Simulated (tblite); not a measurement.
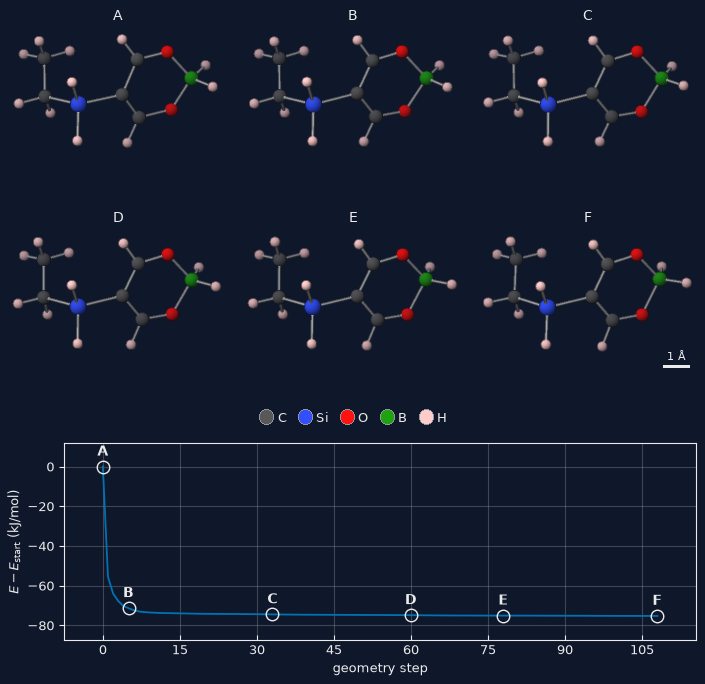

Frames of a relaxation of C5H11BO2Si, marked on the history of the run. Style: ball-and-stick. Shown at a tilt.

Method: GFN2-xTB geometry optimisation, gas phase (tblite). 

> What happens along the run?

The energy falls by 75.2 kJ/mol in 108 geometry steps. The largest move after the best rigid fit is that of an H atom, 0.58 Å. By element the largest moves are H 0.58 Å, O 0.25 Å, C 0.19 Å, B 0.12 Å, Si 0.07 Å. Some distances before and after: C–O 1.405 → 1.259 Å, C–C 1.487 → 1.395 Å, C–C 1.319 → 1.395 Å, C–Si 1.863 → 1.907 Å. Among the angles between lasting bonds that change: H–B–H 109.4° → 115.8°, C–C–O 121.5° → 126.4°, C–C–C 119.0° → 114.8°. Among other motions, torsion angles change about B–O by about 25°, B–O by about 20°. Cost: 2.7 s on 1 thread of Intel(R) Xeon(R) Processor @ 2.50GHz, with other jobs on the host. From step 0 to 5: C and O atoms move most (0.08 Å), energy −71.3 kJ/mol. From step 5 to 33: an H atom moves most (0.12 Å), energy −3.13 kJ/mol. From step 33 to 60: an H atom moves most (0.15 Å), energy −0.39 kJ/mol. From step 60 to 78: an H atom moves most (0.16 Å), energy −0.23 kJ/mol. From step 78 to 108: an H atom moves most (0.14 Å), energy −0.17 kJ/mol.

| step | E − E(0), kJ/mol |
| --- | --- |
| 0 | 0.00 |
| 1 | -55.53 |
| 2 | -63.91 |
| 3 | -67.72 |
| 4 | -70.21 |
| 5 | -71.29 |
| 6 | -72.30 |
| 7 | -72.94 |
| 8 | -73.25 |
| 9 | -73.43 |
| 10 | -73.57 |
| 15 | -73.90 |
| 20 | -74.13 |
| 25 | -74.22 |
| 31 | -74.35 |
| 36 | -74.50 |
| 41 | -74.60 |
| 46 | -74.65 |
| 51 | -74.71 |
| 56 | -74.75 |
| 62 | -74.86 |
| 67 | -74.96 |
| 72 | -75.00 |
| 77 | -75.03 |
| 82 | -75.05 |
| 87 | -75.08 |
| 93 | -75.11 |
| 98 | -75.15 |
| 103 | -75.18 |
| 108 | -75.20 |
